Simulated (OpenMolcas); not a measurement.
# Si2F6: single-point calculation

- system: Si2F6, SMILES F[Si](F)(F)[Si](F)(F)F
- method: HF/ANO-RCC-MB, RHF, DKH2 (OpenMolcas 26.06)

The geometry comes from this level: GFN2-xTB.

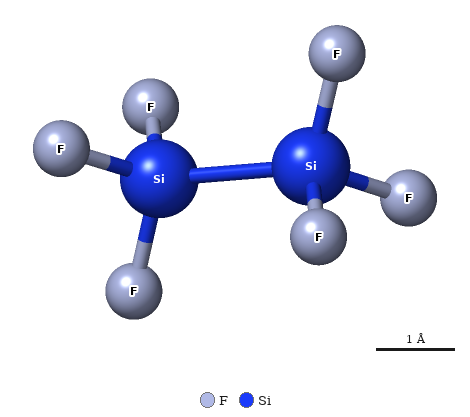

*The structure (ball-and-stick view, seen at a tilt).*

Bond lengths as drawn: F–Si 1.58 Å and Si–Si 2.25 Å.

**The input**
```
* F6Si2 Hartree-Fock
&gateway
coord=geom.xyz
basis=ANO-RCC-MB
group=NoSym
&seward
&scf
prorbitals=0
```

**File geom.xyz**
```
8

F      0.415410    -1.859760     1.261840
Si     0.761450    -0.818010     0.121260
F      0.973730    -1.707800    -1.170260
F      2.213500    -0.306000     0.487150
Si    -0.760590     0.816990    -0.122720
F     -0.990170     1.694450     1.174530
F     -0.404770     1.874880    -1.245030
F     -2.208560     0.305260    -0.506780
```

Run as:
```bash
export MOLCAS_MEM=1860
pymolcas step1.input > step1.log
```

**Log**
```
--- Start Module: gateway ---

                                              &GATEWAY

                       available to each process: 1.9 GB of memory, 1 thread

++    Symmetry information:
      ---------------------

                    Character Table for C1

                             E
                    a        1  x, y, xy, Rz, z, xz, Ry, yz, Rx, I
--

++    Basis set information:
      ----------------------

      Basis set label: F.ANO-RCC...2S1P.

      Electronic valence basis set:
      ------------------
      Associated Effective Charge   9.000000 au
      Associated Actual Charge      9.000000 au
      Nuclear Model: Point charge

      Shell  nPrim  nBasis  Cartesian Spherical Contaminant
         s      14       2        X
         p       9       1        X

      Basis set label: SI.ANO-RCC...3S2P.

      Electronic valence basis set:
      ------------------
      Associated Effective Charge  14.000000 au
      Associated Actual Charge     14.000000 au
      Nuclear Model: Point charge

      Shell  nPrim  nBasis  Cartesian Spherical Contaminant
         s      17       3        X
         p      12       2        X

      Basis set label: F.ANO-RCC...2S1P.

      Electronic valence basis set:
      ------------------
      Associated Effective Charge   9.000000 au
      Associated Actual Charge      9.000000 au
      Nuclear Model: Point charge

      Shell  nPrim  nBasis  Cartesian Spherical Contaminant
         s      14       2        X
         p       9       1        X

      Basis set label: SI.ANO-RCC...3S2P.

      Electronic valence basis set:
      ------------------
      Associated Effective Charge  14.000000 au
      Associated Actual Charge     14.000000 au
      Nuclear Model: Point charge

      Shell  nPrim  nBasis  Cartesian Spherical Contaminant
         s      17       3        X
         p      12       2        X

      Basis set label: F.ANO-RCC...2S1P.

      Electronic valence basis set:
      ------------------
      Associated Effective Charge   9.000000 au
      Associated Actual Charge      9.000000 au
      Nuclear Model: Point charge

      Shell  nPrim  nBasis  Cartesian Spherical Contaminant
         s      14       2        X
         p       9       1        X
--

++    Molecular structure info:
      -------------------------

                    ************************************************
                    **** Cartesian Coordinates / bohr, angstrom ****
                    ************************************************

     Center  Label                x              y              z                     x              y              z
        1      F1               0.785011      -3.514437       2.384532              0.415410      -1.859760       1.261840
        2      SI2              1.438932      -1.545815       0.229148              0.761450      -0.818010       0.121260
        3      F3               1.840083      -3.227274      -2.211471              0.973730      -1.707800      -1.170260
        4      F4               4.182909      -0.578256       0.920580              2.213500      -0.306000       0.487150
        5      SI5             -1.437307       1.543887      -0.231907             -0.760590       0.816990      -0.122720
        6      F6              -1.871150       3.202046       2.219540             -0.990170       1.694450       1.174530
        7      F7              -0.764904       3.543010      -2.352766             -0.404770       1.874880      -1.245030
        8      F8              -4.173574       0.576858      -0.957675             -2.208560       0.305260      -0.506780

                    ***************************************
                    *    InterNuclear Distances / bohr    *
                    ***************************************

               1 F1            2 SI2           3 F3            4 F4            5 SI5           6 F6
    1 F1       0.000000
    2 SI2      2.991449        0.000000
    3 F3       4.724286        2.990794        0.000000
    4 F4       4.723349        2.990595        4.723968        0.000000
    5 SI5      6.113190        4.246361        6.117511        6.117070        0.000000
    6 F6       7.224511        6.120498        8.645419        7.254627        2.991205        0.000000
    7 F7       8.640126        6.117132        7.255527        7.223606        2.991096        4.716568
    8 F8       7.245454        6.116740        7.225475        8.642507        2.991495        4.720960

               7 F7            8 F8
    7 F7       0.000000
    8 F8       4.728991        0.000000

                    *******************************************
                    *    InterNuclear Distances / angstrom    *
                    *******************************************

               1 F1            2 SI2           3 F3            4 F4            5 SI5           6 F6
    1 F1       0.000000
    2 SI2      1.583006        0.000000
    3 F3       2.499985        1.582660        0.000000
    4 F4       2.499488        1.582555        2.499816        0.000000
    5 SI5      3.234961        2.247077        3.237247        3.237014        0.000000
    6 F6       3.823047        3.238828        4.574959        3.838983        1.582877        0.000000
    7 F7       4.572158        3.237047        3.839459        3.822568        1.582820        2.495900
    8 F8       3.834129        3.236839        3.823557        4.573418        1.583031        2.498225

               7 F7            8 F8
    7 F7       0.000000
    8 F8       2.502474        0.000000

                    **************************************
                    *    Valence Bond Angles / degree    *
                    **************************************
                          Atom centers                 Phi
                      1 F1       2 SI2      3 F3       104.32
                      1 F1       2 SI2      4 F4       104.29
                      3 F3       2 SI2      4 F4       104.33
                      6 F6       5 SI5      7 F7       104.08
                      6 F6       5 SI5      8 F8       104.20
                      7 F7       5 SI5      8 F8       104.46
--

            Nuclear Potential Energy            620.65666779 au

--- Stop Module: gateway /rc=_RC_ALL_IS_WELL_ ---

--- Start Module: seward ---

                                              &SEWARD

                       available to each process: 1.9 GB of memory, 1 thread

               SEWARD will generate:
                  Multipole Moment integrals up to order  2
                  Kinetic Energy integrals
                  Nuclear Attraction integrals (point charge)
                  One-Electron Hamiltonian integrals
                  Velocity integrals
                  Relativistic Douglas-Kroll-Hess integrals:
                    - Parametrization         : EXP
                    - DKH order of Hamiltonian: 2
                    - DKH order of Properties : 0
                         - multipole moment operators
                         - electric potential operators
                         - contact operators
                  Orbital angular momentum around (  0.0001  -0.0001  -0.0001 )
                  Velocity quadrupole around (  0.0001  -0.0001  -0.0001 )
                  Atomic mean-field integrals
                  Two-Electron Repulsion integrals

                   Integrals are discarded if absolute value <: 1.00E-14
                   Integral cutoff threshold is set to       <: 1.00E-16

            Nuclear Potential Energy            620.65666779 au

      Basis set specifications :
      Symmetry species         a
      Basis functions           48

--- Stop Module: seward /rc=_RC_ALL_IS_WELL_ ---
--- Module seward spent 4 seconds ---

--- Start Module: scf ---

                                                &SCF

                       available to each process: 1.9 GB of memory, 1 thread

++    Input section:
      --------------

      Header of the integral files:

      Cartesian coordinates in angstrom:
      -----------------------------------------------------
      No.  Label        X            Y            Z
      -----------------------------------------------------
       1   F1         0.41541000  -1.85976000   1.26184000
       2   SI2        0.76145000  -0.81801000   0.12126000
       3   F3         0.97373000  -1.70780000  -1.17026000
       4   F4         2.21350000  -0.30600000   0.48715000
       5   SI5       -0.76059000   0.81699000  -0.12272000
       6   F6        -0.99017000   1.69445000   1.17453000
       7   F7        -0.40477000   1.87488000  -1.24503000
       8   F8        -2.20856000   0.30526000  -0.50678000
      -----------------------------------------------------
      Nuclear repulsion energy =  620.65666779
--

++    Orbital specifications:
      -----------------------

      Symmetry species               1
                                     a
      Frozen orbitals                0
      Occupied orbitals             41
      Secondary orbitals             7
      Deleted orbitals               0
      Total number of orbitals      48
      Number of basis functions     48
--

      Molecular charge                           0.000

++    Optimization specifications:
      ----------------------------

      SCF Algorithm: Conventional
      Minimized density differences are used
      Number of density matrices in core                 5
      Maximum number of NDDO SCF iterations            400
      Maximum number of HF SCF iterations              400
      Threshold for SCF energy change             1.00E-09
      Threshold for density matrix                1.00E-04
      Threshold for Fock matrix                   1.50E-04
      Threshold for linear dependence             1.00E-09
      Threshold at which DIIS is turned on        1.50E-01
      Maximum depth in the DIIS procedure                5
      Maximum depth in the BFGS Hessian update          30
      Threshold at which QNR/C2DIIS is turned on  7.50E-02
      Threshold for Norm(delta) (QNR/C2DIIS)      1.00E-03
      All orbitals punched on: SCFORB
--

      Input vectors read from INPORB
      Orbital file label: *Guess orbitals

++ Convergence information
                                   SCF        iterations: Energy and convergence statistics

Iter     Tot. SCF        One-elec.       Two-elec.     Energy      Max Dij or  Max Fij      DNorm      TNorm      AccCon     Time
         Energy          Energy          Energy        Change      Delta Norm                                                in Sec.

 The total and one-electron energies are shifted by a value of      1000. a.u.

   1  -175.906226039 -1872.111283242  1075.548389417   0.00E+00    2.33E-01*   1.06E-01*    1.28E+01   1.87E+02   None         0.
   2  -176.107712190 -1872.762652032  1075.998272056  -2.01E-01*   5.59E-02*   2.45E-02*    2.09E+00   1.87E+02   EDIIS        0.
   3  -176.118616577 -1873.283163147  1076.507878784  -1.09E-02*   8.33E-03*   1.33E-02*    3.49E-01   1.87E+02   c2DIIS       0.
   4  -176.120307153 -1873.496616722  1076.719641783  -1.69E-03*   4.34E-03*   1.51E-03*    5.14E-02   1.87E+02   QNRc2DIIS    0.
   5  -176.120353094 -1873.515340304  1076.738319424  -4.59E-05*   2.94E-03*   5.57E-04*    6.24E-03   1.87E+02   QNRc2DIIS    0.
   6  -176.120362033 -1873.527385754  1076.750355934  -8.94E-06*   7.11E-05    4.28E-05     9.08E-04   1.87E+02   QNRc2DIIS    0.
   7  -176.120362051 -1873.527998345  1076.750968507  -1.75E-08*   1.98E-05    7.35E-06     1.06E-04   1.87E+02   QNRc2DIIS    0.
   8  -176.120362052 -1873.528125425  1076.751095587  -8.05E-10    3.55E-06    7.11E-07     2.49E-05   1.87E+02   QNRc2DIIS    0.

       Convergence after   8 Iterations
--

 *****************************************************************************************************************************
 *                                             SCF/KS-DFT Program, Final results                                             *
 *                                                       Final Results                                                       *
 *****************************************************************************************************************************

::    Total SCF energy                              -1176.1203620518
      One-electron energy                           -2873.5281254253
      Two-electron energy                            1076.7510955872
      Nuclear repulsion energy                        620.6566677862
      Kinetic energy (interpolated)                  1194.8207649743
      Virial theorem                                    0.9843487798
      Total spin, S(S+1)                                0.0000000000
      Total spin, S                                     0.0000000000
      Max non-diagonal density matrix element           0.0000025106
      Max non-diagonal Fock matrix element              0.0000004592

      No orbitals printed

++    Molecular charges:
      ------------------

      Mulliken charges per centre
      ---------------------------

                F1      SI2     F3      F4      SI5     F6      F7      F8
      Total    9.5765 12.2699  9.5765  9.5766 12.2708  9.5766  9.5766  9.5764

      N-E     -0.5765  1.7301 -0.5765 -0.5766  1.7292 -0.5766 -0.5766 -0.5764

      Total electronic charge=   82.000000

      Total            charge=   -0.000000
--

++    Static properties:
      ------------------

      LoProp Charges per center

                   F1       SI2      F3       F4       SI5      F6       F7       F8
      Nuclear      9.0000  14.0000   9.0000   9.0000  14.0000   9.0000   9.0000   9.0000
      Electronic  -9.4511 -12.6467  -9.4509  -9.4509 -12.6474  -9.4511  -9.4510  -9.4509

      Total       -0.4511   1.3533  -0.4509  -0.4509   1.3526  -0.4511  -0.4510  -0.4509
--

++    Natural Bond Order analysis
      ---------------------------
      Based on LoProp computed density
      -------------------------------------------------------------------------------------
      Atom A       Atom B       Bond Order
        SI2          SI5            0.800
      -------------------------------------------------------------------------------------
      NBO located      1.599 electrons involved in    1 bonds.
      NBO located      0.999 non-bonded electrons on atom F1
      NBO located      0.984 non-bonded electrons on atom F1
      NBO located      0.976 non-bonded electrons on atom SI2
      NBO located      1.000 non-bonded electrons on atom SI2
      NBO located      0.997 non-bonded electrons on atom SI2
      NBO located      0.998 non-bonded electrons on atom SI2
      NBO located      0.998 non-bonded electrons on atom SI2
      NBO located      0.999 non-bonded electrons on atom F3
      NBO located      0.986 non-bonded electrons on atom F3
      NBO located      0.999 non-bonded electrons on atom F4
      NBO located      1.001 non-bonded electrons on atom F4
      NBO located      0.989 non-bonded electrons on atom F4
      NBO located      0.976 non-bonded electrons on atom SI5
      NBO located      1.000 non-bonded electrons on atom SI5
      NBO located      0.997 non-bonded electrons on atom SI5
      NBO located      0.998 non-bonded electrons on atom SI5
      NBO located      0.998 non-bonded electrons on atom SI5
      NBO located      0.999 non-bonded electrons on atom F6
      NBO located      0.987 non-bonded electrons on atom F6
      NBO located      0.999 non-bonded electrons on atom F7
      NBO located      0.984 non-bonded electrons on atom F7
      NBO located      0.999 non-bonded electrons on atom F8
      NBO located      1.001 non-bonded electrons on atom F8
      NBO located      0.989 non-bonded electrons on atom F8
      The remaining   16.527 electrons are to be considered as diffuse
--

++    Molecular properties:
      ---------------------

      Charge (e):
                      =   -0.0000
      Dipole Moment (debye):
      Origin of the operator (angstrom)=    0.0000   -0.0001   -0.0001
                   X=  9.9777E-03               Y= -1.3977E-02               Z= -1.3208E-02           Total=  2.1665E-02
      Quadrupole Moment (debye*angstrom):
      Origin of the operator (angstrom)=    0.0000   -0.0001   -0.0001
                  XX= -6.7486E+01              XY=  3.2626E+00              XZ= -4.7258E-01              YY= -6.7992E+01
                  YZ=  5.1906E-01              ZZ= -6.4504E+01
      In traceless form (debye*angstrom)
                  XX= -1.2376E+00              XY=  4.8938E+00              XZ= -7.0887E-01              YY= -1.9978E+00
                  YZ=  7.7860E-01              ZZ=  3.2354E+00
--

--- Stop Module: scf /rc=_RC_ALL_IS_WELL_ ---

.##################.
.# Happy landing! #.
.##################.

    Timing: Wall=5.77 User=5.11 System=0.65
```

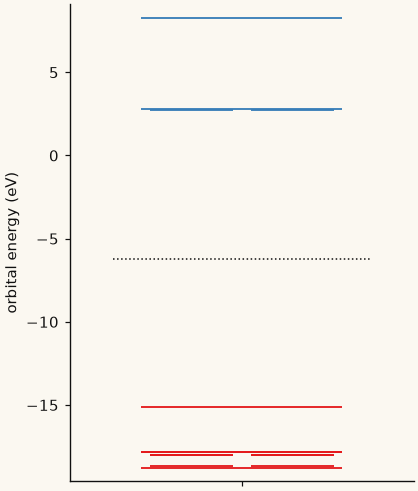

*Orbital energies near the frontier; the dotted line parts filled from empty levels, and levels within 0.02 eV of each other stand side by side.*

Highest filled −15.14 eV, lowest empty 2.70 eV, 17.84 eV apart.

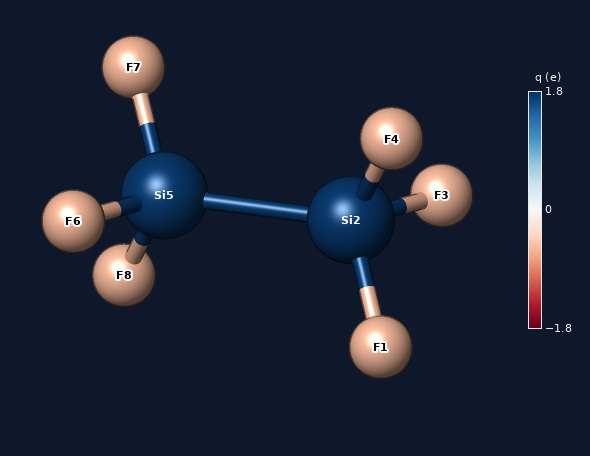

*Mulliken charges, as the colour of each atom (ball-and-stick view, seen at a tilt; atoms are numbered from 1 in the order of the input).*

By element: F −0.58 and Si +1.73 e.

**Results in brief**

```csv
quantity,value
outcome,converged
total energy,−1176.120362 hartree
basis functions,48
HOMO,−15.14 eV
LUMO,2.70 eV
dipole moment,0.02 debye
hardware,"1 thread of Arm Neoverse V1, 24 GiB of memory available, shared host"
wall time,6 s
peak memory,0.4 GiB
```
